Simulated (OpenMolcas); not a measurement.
**HF/Ahlrichs_VDZ run of BHSClF (SMILES FB(S)Cl)**

Wanted: a geometry optimisation of BHSClF. 

The results are computed with OpenMolcas 26.06.

1 further run of the same task is left out (set aside as unsound or not needed).

## Step 1: The system as given

BHSClF: 5 atoms, total charge 0, spin state singlet. SMILES: `FB(S)Cl`. The coordinates come from a PBE0-D4/def2-TZVP relaxation. This is one conformer, not always the lowest. The run starts from this shape.

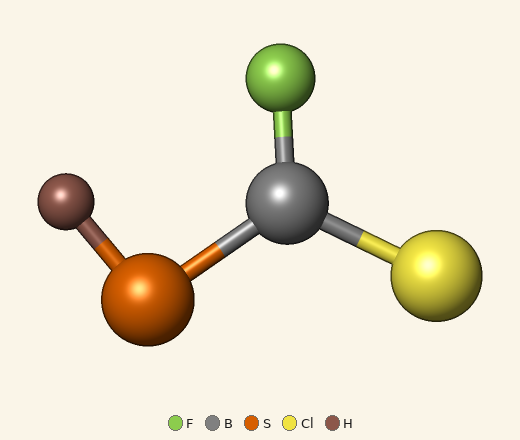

Viewed from a chosen angle; fluorine green, boron grey, sulfur orange, chlorine yellow, hydrogen brown.

## Step 2: A geometry optimisation at HF/Ahlrichs_VDZ

The input, job.input:

```
>>> EXPORT MOLCAS_PRINT=2

&GATEWAY
 COORD
 5
 angstrom
 F       -0.530000      -1.166500       0.714900
 B       -0.425100      -0.151000      -0.119600
 S        1.059600       0.851000      -0.211000
 Cl      -1.776300       0.224400      -1.165000
 H        1.721700       0.168500       0.739200
 BASIS = Ahlrichs_VDZ
 GROUP = NoSym
>>> EXPORT MOLCAS_MAXITER=60
>>> Do While

&SEWARD

&SCF
 PRORBITALS = 0

&SLAPAF
>>> EndDo
```

On the command line:

```console
$ export MOLCAS_MEM=1860
$ pymolcas job.input > job.log
```

What it wrote:

```text
--- Start Module: gateway ---
[...]
--- Stop Module: gateway /rc=_RC_ALL_IS_WELL_ ---
[...]
      Basis functions           46
[...]
       Convergence after  11 Iterations
[...]
::    Total SCF energy                               -981.3861494741
[...]
 *              Molecular gradients               *
 **************************************************
  Irreducible representation: a
 ------------------------------------------------------------------------------------------
                              X                       Y                       Z
 ------------------------------------------------------------------------------------------
  F1                1.29978934834418E-03    3.21111891795614E-02   -2.74678958490338E-02
  B2               -5.60531419637900E-03   -2.32908335931850E-02    1.74593811346737E-02
  S3               -1.10814708540374E-02   -3.12549066767964E-03   -3.14933652607774E-03
  CL4               2.37130286492722E-02   -4.01737347635756E-03    1.60935775191131E-02
  H5               -8.32603294719991E-03   -1.67749144236407E-03   -2.93572627868421E-03
 ------------------------------------------------------------------------------------------
[...]
--- Start Module: slapaf ---
[...]
 Geometry is converged in  10 iterations to a Minimum Structure
*****************************************************************************************************************
*****************************************************************************************************************
++ Geometry section
********************************************************************************
  Geometrical information of the final structure
********************************************************************************
  NOTE: on convergence the final predicted structure will be printed here.
  This is not identical to the structure printed in the head of the output.
 *********************************************************
[...]
--- Stop Module: slapaf /rc=_RC_INVOKED_OTHER_MODULE_ ---
--- Start Module: last_energy ---
[...]
       Convergence after   5 Iterations
[...]
::    Total SCF energy                               -981.3906788270
[...]
      Total spin, S                                     0.0000000000
[...]
      Total electronic charge=   48.000000
      Total            charge=   -0.000000
[...]
      Dipole Moment (debye):
      Origin of the operator (angstrom)=   -0.4413    0.1103   -0.3570
                   X=  1.5850E+00               Y= -5.8113E-02               Z=  8.8961E-01           Total=  1.8185E+00
      Quadrupole Moment (debye*angstrom):
[...]
--- Stop Module: last_energy /rc=_RC_ALL_IS_WELL_ ---
[...]
```

Run time: 19 s. Hardware: 1 thread of Intel Xeon 6975P-C (Granite Rapids), shared host; peak memory 0.39 GiB.

Steps, from the record of the run:

| step | energy from the first frame kept (eV) | largest force (eV/Å) |
| --- | --- | --- |
| 0 | 0.0000 | 2.1739 |
| 1 | -0.0783 | 1.1414 |
| 2 | -0.1111 | 0.5367 |
| 3 | -0.1188 | 0.3618 |
| 4 | -0.1203 | 0.2817 |
| 5 | -0.1153 | 0.3294 |
| 6 | -0.1230 | 0.0875 |
| 7 | -0.1231 | 0.0391 |
| 8 | -0.1232 | 0.0351 |
| 9 | -0.1232 | 0.0263 |

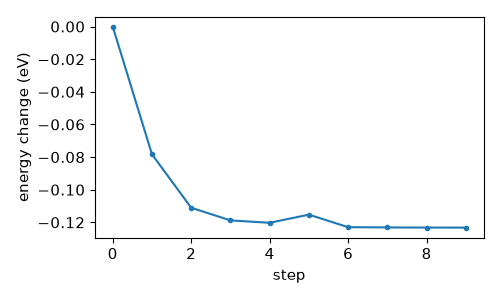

Energy along the run.

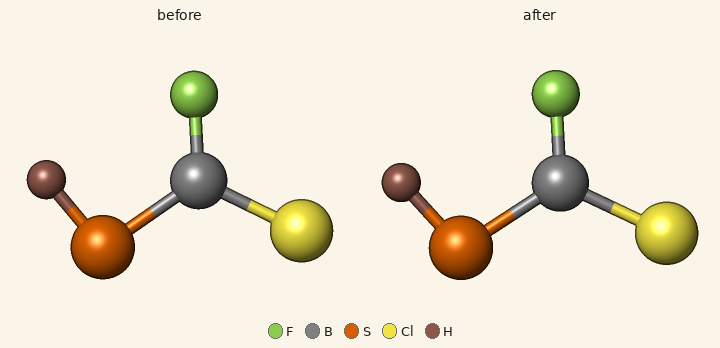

Before and after, at one scale.

After the run. Bond lengths: F1–B2 1.366 Å, B2–S3 1.823 Å, B2–Cl4 1.798 Å, S3–H5 1.352 Å. Angles: F1–B2–S3 120.4°, F1–B2–Cl4 118.0°, S3–B2–Cl4 121.6°, B2–S3–H5 99.3°.

## Step 3: Results

At HF/Ahlrichs_VDZ:

```
               quantity          value
total energy at the end  -981.39068 Eh
          dipole moment         1.82 D
            HOMO energy      -11.64 eV
            LUMO energy        2.63 eV
          HOMO–LUMO gap       14.27 eV
```

What this shows: At the final geometry: Bond lengths: F1–B2 1.366 Å, B2–S3 1.823 Å, B2–Cl4 1.798 Å, S3–H5 1.352 Å. Angles: F1–B2–S3 120.4°, F1–B2–Cl4 118.0°, S3–B2–Cl4 121.6°, B2–S3–H5 99.3°. The optimisation took 9 steps and changed the energy by -0.123 eV. Mulliken charges run from -0.36 on F1 to +0.58 on B2; they depend strongly on the basis.
